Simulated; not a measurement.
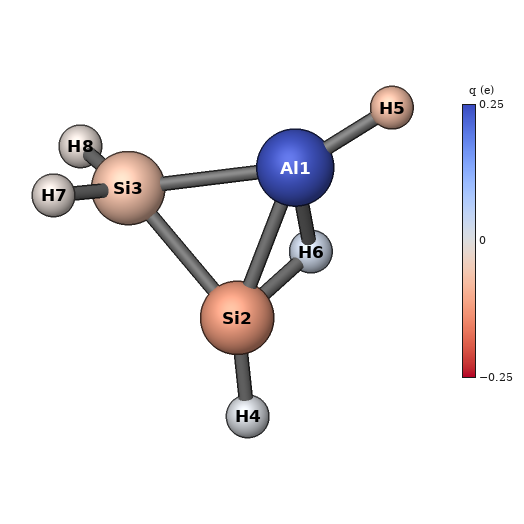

Atoms are coloured by their Mulliken charges. The computed structure is the end point of a PBE0-D4/def2-TZVP optimisation. No frequency run is at hand to confirm it as a minimum. Level of theory: RKS PBE0-D4/def2-TZVP.

List the Mulliken charges.

```json
{"atom": "Al1", "value (e)": "0.24"}
{"atom": "Si2", "value (e)": "−0.12"}
{"atom": "Si3", "value (e)": "−0.07"}
{"atom": "H4", "value (e)": "0.01"}
{"atom": "H5", "value (e)": "−0.07"}
{"atom": "H6", "value (e)": "0.03"}
{"atom": "H7", "value (e)": "−0.01"}
{"atom": "H8", "value (e)": "−0.01"}
```

Mulliken values depend strongly on the basis set and can even reverse the polarity of a bond.

Cost: the PBE0-D4/def2-TZVP run behind this (8 atoms in its input) took 19 s on 2 threads of Arm Neoverse V2. The host was shared, and the program was a development build.
